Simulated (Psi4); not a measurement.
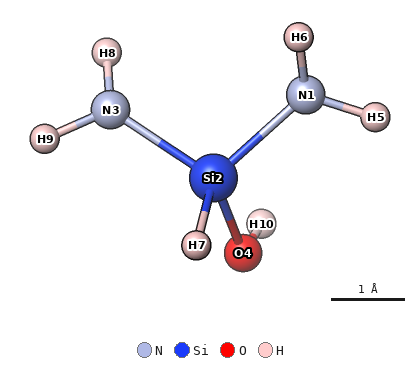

The input geometry (ball-and-stick view, seen at a tilt; atoms are numbered from 1 in the order of the input).

## Geometry relaxation, with input and output: SiN2H6O (part 1 of 2)

SiN2H6O, SMILES N[SiH](N)O, computed with PBE0/def2-TZVP, RKS, dispersion D4 (Psi4 1.11).

The geometry comes from this level: PBE0-D4/def2-TZVP.

The input (calc.dat)
```
memory 1600 mb

molecule mol {
  0 1
  N
  Si 1 1.712993
  N 2 1.706033 1 104.67848
  O 2 1.648244 3 119.28512 1 -119.00943
  H 1 1.00696 2 119.81262 4 -43.21212
  H 1 1.007086 5 111.2837 2 146.58699
  H 2 1.482371 4 102.17204 1 -125.50098
  H 3 1.006783 2 121.60555 7 172.53308
  H 3 1.006115 8 111.94421 2 -153.83256
  H 4 0.958817 2 116.27639 7 -176.41504
}

set reference rks
set geom_maxiter 60

e, wfn = opt("pbe0-d4/def2-TZVP", return_wfn=True)
print_variables()
```

Launched with:
```bash
psi4 -i calc.dat -o calc.out -n 1
```

Output
```
Psi4 1.11 release

gradient() will perform analytic gradient computation.

   => Loading Basis Set <=

    Name: DEF2-TZVP
    Role: ORBITAL
    Keyword: BASIS

   => PBE0-D4(BJ,EEQ)ATM: Empirical Dispersion <=

        a1 =       0.400856
        a2 =       5.029288
       alp =      16.000000
        s6 =       1.000000
        s8 =       1.200655
        s9 =       1.000000
        ga =       3.000000
        gc =       2.000000
        wf =       6.000000

         ---------------------------------------------------------
                                   SCF
                              RKS Reference
                        1 Threads,   1525 MiB Core
         ---------------------------------------------------------

  ==> Geometry <==

    Molecular point group: c1
    Full point group: C1

    Geometry (in Angstrom), charge = 0, multiplicity = 1:

       Center              X                  Y                   Z               Mass
    ------------   -----------------  -----------------  -----------------  -----------------
         N           -0.268569205661     0.133996105936    -1.549987746482    14.003074004430
         SI          -0.268569205661     0.133996105936     0.163005253518    27.976926534650
         N           -0.268569205661    -1.516357086044     0.595304847331    14.003074004430
         O            0.988662696012     1.090588943707     0.633118401256    15.994914619570
         H           -0.124046400205     0.995654888047    -2.050613098931     1.007825032230
         H           -0.895082132032    -0.477400515426    -2.047881245008     1.007825032230
         H           -1.412303701261     0.746086450604     0.880389805333     1.007825032230
         H            0.347649263705    -2.177843894942     0.152222452335     1.007825032230
         H           -0.527980071374    -1.807094141894     1.522906787999     1.007825032230
         H            1.839560005186     0.899474412174     0.234647518298     1.007825032230

  Running in c1 symmetry.

  Rotational constants: A =      0.23130  B =      0.19981  C =      0.12438 [cm^-1]
  Rotational constants: A =   6934.28603  B =   5990.26491  C =   3728.75005 [MHz]
  Nuclear repulsion =  186.615827557273718

  Charge       = 0
  Multiplicity = 1
  Electrons    = 42
  Nalpha       = 21
  Nbeta        = 21

  ==> Algorithm <==

  SCF Algorithm Type is DF.
  DIIS enabled.
  MOM disabled.
  Fractional occupation disabled.
  Guess Type is SAD.
  Energy threshold   = 1.00e-08
  Density threshold  = 1.00e-08
  Integral threshold = 1.00e-12

  ==> Primary Basis <==

  Basis Set: DEF2-TZVP
    Blend: DEF2-TZVP
    Number of shells: 70
    Number of basis functions: 166
    Number of Cartesian functions: 186
    Spherical Harmonics?: true
    Max angular momentum: 3

  ==> DFT Potential <==

   => LibXC <=

    Version 7.1.2

   => Composite Functional: PBE0-D4BJEEQATM <=

    PBE0-d4bjeeqatm Hyb-GGA Exchange-Correlation Functional

    Deriv               =              1
    GGA                 =           TRUE
    Meta                =          FALSE

    Exchange Hybrid     =           TRUE
    MP2 Hybrid          =          FALSE

   => Exchange Functionals <=

    0.7500   Perdew, Burke & Ernzerhof

   => Exact (HF) Exchange <=

    0.2500               HF

   => Correlation Functionals <=

    1.0000   Perdew, Burke & Ernzerhof

   => LibXC Density Thresholds  <==

    XC_HYB_GGA_XC_PBEH:  1.00E-15

   => Molecular Quadrature <=

    Radial Scheme          =       TREUTLER
    Pruning Scheme         =           NONE
    Nuclear Scheme         =       TREUTLER

    Blocking Scheme        =         OCTREE
    BS radius alpha        =              1
    Pruning alpha          =              1
    Radial Points          =             75
    Spherical Points       =            302
    Total Points           =         216230
    Total Blocks           =           1682
    Max Points             =            256
    Max Functions          =            163
    Weights Tolerance      =       1.00E-15

   => Loading Basis Set <=

    Name: (DEF2-TZVP AUX)
    Role: JKFIT
    Keyword: DF_BASIS_SCF

  ==> Integral Setup <==

  DFHelper Memory: AOs need 0.102 GiB; user supplied 0.356 GiB.
  SCF_SUBTYPE=INCORE selected. In-core MEM_DF algorithm will be used.
  Using in-core AOs.

  ==> MemDFJK: Density-Fitted J/K Matrices <==

    J tasked:                   Yes
    K tasked:                   Yes
    wK tasked:                   No
    Memory [MiB]:               364
    Algorithm:                 Core
    Schwarz Cutoff:           1E-12
    Mask sparsity (%):       1.4951
    Fitting Condition:        1E-10

   => Auxiliary Basis Set <=

  Basis Set: (DEF2-TZVP AUX)
    Blend: DEF2-UNIVERSAL-JKFIT
    Number of shells: 149
    Number of basis functions: 467
    Number of Cartesian functions: 554
    Spherical Harmonics?: true
    Max angular momentum: 4

  Cached 100.0% of DFT collocation blocks in 0.761 [GiB].

  Minimum eigenvalue in the overlap matrix is 1.4296098132E-03.
  Reciprocal condition number of the overlap matrix is 2.1603166100E-04.
    Using symmetric orthogonalization.

  ==> Pre-Iterations <==

  SCF Guess: Superposition of Atomic Densities via on-the-fly atomic UHF (no occupation information).

   -------------------------
    Irrep   Nso     Nmo
   -------------------------
     A        166     166
   -------------------------
    Total     166     166
   -------------------------

  ==> Iterations <==

                           Total Energy        Delta E     RMS |[F,P]|

   @DF-RKS iter SAD:  -477.03379022466618   -4.77034e+02   0.00000e+00
   @DF-RKS iter   1:  -477.14146848048028   -1.07678e-01   7.41910e-03 DIIS/ADIIS
   @DF-RKS iter   2:  -476.58299621719613    5.58472e-01   9.67968e-03 DIIS/ADIIS
   @DF-RKS iter   3:  -477.71452129343879   -1.13153e+00   5.19441e-04 DIIS/ADIIS
   @DF-RKS iter   4:  -477.71650338660805   -1.98209e-03   2.74051e-04 DIIS/ADIIS
   @DF-RKS iter   5:  -477.71712018793517   -6.16801e-04   1.06892e-04 DIIS/ADIIS
   @DF-RKS iter   6:  -477.71723474110576   -1.14553e-04   1.33733e-05 DIIS
   @DF-RKS iter   7:  -477.71723679652212   -2.05542e-06   3.29862e-06 DIIS
   @DF-RKS iter   8:  -477.71723693256291   -1.36041e-07   9.86572e-07 DIIS
   @DF-RKS iter   9:  -477.71723694230502   -9.74211e-09   3.65984e-07 DIIS
   @DF-RKS iter  10:  -477.71723694375157   -1.44655e-09   7.54384e-08 DIIS
   @DF-RKS iter  11:  -477.71723694381825   -6.66773e-11   8.44060e-09 DIIS
  Energy and wave function converged.

  ==> Post-Iterations <==

   Electrons on quadrature grid:
      Ntotal   =   41.9999817606 ; deviation = -1.824e-05

    Orbital Energies [Eh]
    ---------------------

    Doubly Occupied:

       1A    -66.247899     2A    -19.190772     3A    -14.353256
       4A    -14.352587     5A     -5.323308     6A     -3.658174
       7A     -3.657617     8A     -3.656847     9A     -1.018592
      10A     -0.876606    11A     -0.854325    12A     -0.566893
      13A     -0.512759    14A     -0.498255    15A     -0.486861
      16A     -0.423014    17A     -0.383863    18A     -0.352468
      19A     -0.336846    20A     -0.278349    21A     -0.272400

    Virtual:

      22A      0.034212    23A      0.054263    24A      0.063143
      25A      0.096842    26A      0.111439    27A      0.121772
      28A      0.127477    29A      0.148027    30A      0.168314
      31A      0.230659    32A      0.237044    33A      0.262254
      34A      0.280637    35A      0.284650    36A      0.316956
      37A      0.323820    38A      0.362514    39A      0.381258
      40A      0.402249    41A      0.453956    42A      0.475544
      43A      0.483282    44A      0.492881    45A      0.507217
      46A      0.511977    47A      0.516705    48A      0.526154
      49A      0.540712    50A      0.559711    51A      0.590389
      52A      0.617634    53A      0.634902    54A      0.682982
      55A      0.705614    56A      0.752052    57A      0.796413
      58A      0.898731    59A      0.948447    60A      0.977483
      61A      1.012934    62A      1.047652    63A      1.058157
      64A      1.062417    65A      1.101533    66A      1.142418
      67A      1.169857    68A      1.209710    69A      1.247184
      70A      1.286362    71A      1.310762    72A      1.338787
      73A      1.349421    74A      1.398923    75A      1.459253
      76A      1.510851    77A      1.527331    78A      1.548679
      79A      1.573184    80A      1.593878    81A      1.625851
      82A      1.659501    83A      1.687691    84A      1.716512
      85A      1.722205    86A      1.756725    87A      1.798681
      88A      1.865999    89A      1.882762    90A      1.905031
      91A      1.952637    92A      1.968499    93A      2.020077
      94A      2.046693    95A      2.091853    96A      2.115285
      97A      2.161329    98A      2.184512    99A      2.234782
     100A      2.292473   101A      2.349974   102A      2.372171
     103A      2.409909   104A      2.426776   105A      2.460952
     106A      2.466891   107A      2.490704   108A      2.590415
     109A      2.617278   110A      2.649614   111A      2.657057
     112A      2.717932   113A      2.787962   114A      2.825267
     115A      2.898844   116A      2.937995   117A      2.977673
     118A      3.145932   119A      3.264634   120A      3.317953
     121A      3.330306   122A      3.486954   123A      3.861839
     124A      4.109624   125A      4.146054   126A      4.174952
     127A      4.203222   128A      4.284264   129A      4.305343
     130A      4.353345   131A      4.394090   132A      4.439107
     133A      4.521027   134A      4.698020   135A      4.725500
     136A      4.748248   137A      4.849581   138A      4.867594
     139A      4.893668   140A      5.039044   141A      5.064483
     142A      5.072573   143A      5.077250   144A      5.185611
     145A      5.209963   146A      5.258023   147A      5.306325
     148A      5.328766   149A      5.353020   150A      5.471277
     151A      5.514735   152A      5.721106   153A      5.741163
     154A      6.235301   155A      6.380188   156A      6.444920
     157A      6.565585   158A      6.632247   159A      6.682523
     160A      6.789957   161A      7.048792   162A      7.088060
     163A     11.965568   164A     31.751673   165A     31.884707
     166A     43.592011

    Final Occupation by Irrep:
              A
    DOCC [    21 ]
    NA   [    21 ]
    NB   [    21 ]

  @DF-RKS Final Energy:  -477.71723694381825

   => Energetics <=

    Nuclear Repulsion Energy =            186.6158275572737182
    One-Electron Energy =               -1029.5960303990393641
    Two-Electron Energy =                 399.6736653846724039
    DFT Exchange-Correlation Energy =     -34.4052066115074595
    Empirical Dispersion Energy =          -0.0054928752175743
    VV10 Nonlocal Energy =                  0.0000000000000000
    Total Energy =                       -477.7172369438182500

Computation Completed

Properties will be evaluated at   0.000000,   0.000000,   0.000000 [a0]

Properties computed using the SCF density matrix

 Multipole Moments:

 ------------------------------------------------------------------------------------
     Multipole            Electronic (a.u.)      Nuclear  (a.u.)        Total (a.u.)
 ------------------------------------------------------------------------------------

 L = 1.  Multiply by 2.5417464519 to convert [e a0] to [Debye]
 Dipole X            :          0.9771875           -0.7234613            0.2537262
 Dipole Y            :          1.1481213           -1.6950704           -0.5469491
 Dipole Z            :          0.7128185           -1.2171486           -0.5043301
 Magnitude           :                                                    0.7860529

 ------------------------------------------------------------------------------------

	total time  =         23 seconds =       0.38 minutes

         ------------------------------------------------------------
                                   SCF GRAD
         ------------------------------------------------------------

  ==> Geometry <==

    Molecular point group: c1
    Full point group: C1

    Geometry (in Angstrom), charge = 0, multiplicity = 1:

       Center              X                  Y                   Z               Mass
    ------------   -----------------  -----------------  -----------------  -----------------
         N           -0.268569205661     0.133996105936    -1.549987746482    14.003074004430
         SI          -0.268569205661     0.133996105936     0.163005253518    27.976926534650
         N           -0.268569205661    -1.516357086044     0.595304847331    14.003074004430
         O            0.988662696012     1.090588943707     0.633118401256    15.994914619570
         H           -0.124046400205     0.995654888047    -2.050613098931     1.007825032230
         H           -0.895082132032    -0.477400515426    -2.047881245008     1.007825032230
         H           -1.412303701261     0.746086450604     0.880389805333     1.007825032230
         H            0.347649263705    -2.177843894942     0.152222452335     1.007825032230
         H           -0.527980071374    -1.807094141894     1.522906787999     1.007825032230
         H            1.839560005186     0.899474412174     0.234647518298     1.007825032230

  Nuclear repulsion =  186.615827557273718

  ==> Basis Set <==

  Basis Set: DEF2-TZVP
    Blend: DEF2-TZVP
    Number of shells: 70
    Number of basis functions: 166
    Number of Cartesian functions: 186
    Spherical Harmonics?: true
    Max angular momentum: 3

  ==> DFJKGrad: Density-Fitted SCF Gradients <==

    Gradient:                    1
    J tasked:                  Yes
    K tasked:                  Yes
    wK tasked:                  No
    Integrals threads:           1
    Memory [MiB]:             1144
    Schwarz Cutoff:          1E-12
    Fitting Condition:       1E-10

   => Auxiliary Basis Set <=
```

Timing: the Psi4 run behind this (10 atoms in its input) took 34 s on one thread of AMD EPYC 7R43 (Zen 3). The host was shared with other jobs.
